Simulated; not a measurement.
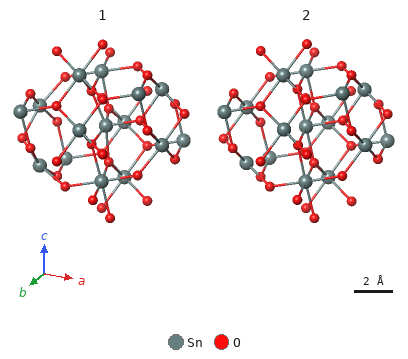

Two geometries of a defect cell of composition Sn$_{24}$O$_{47}$ (cell charge +2), drawn at one scale. One is the start of a relaxation, the other its converged end. The picture is a ball-and-stick view of the atoms within 5.0 Å of the atom that moves most (axes of the cell of the calculation (origin shifted)), seen from a free direction.

All numbers below come from DFT, PBEsol, PAW, plane waves. Settings: plane-wave cutoff 420 eV; k-point mesh 1 × 1 × 1; mesh shifted by (0.25, 0.25, 0.25); collinear spin; atoms relaxed in a fixed cell; force threshold 0.03 eV/Å; at most 80 steps.

**Which one is relaxed?**

Structure 1 is the relaxed one. Over 4 geometry steps the energy falls by 2.272 eV per cell of the calculation. The largest force component goes from 2.5 to 0.0048 eV/Å. The largest move is that of a Sn atom, 0.22 Å along [1 −1 0]. By element the largest moves are Sn 0.22 Å, O 0.16 Å. The cell stays as it was. Among the contacts that change: O–Sn 2.112 → 1.956 Å, O–Sn 2.009 → 2.099 Å, O–Sn 2.001 → 2.073 Å, O–Sn 2.085 → 2.013 Å. Bond angles that change, for instance: O–Sn–O 179.2° → 161.5°, O–Sn–O 89.1° → 99.3°, O–Sn–O 90.1° → 99.2°. The program noted that the starting moments weren't kept. Cost: 4.8 s on 1 × NVIDIA GB200 with 8 threads of Arm Neoverse-V2, peak memory 2 GiB.

Limits of the set-up: the cell is charged, on a uniform background, and energies carry no finite-size correction.
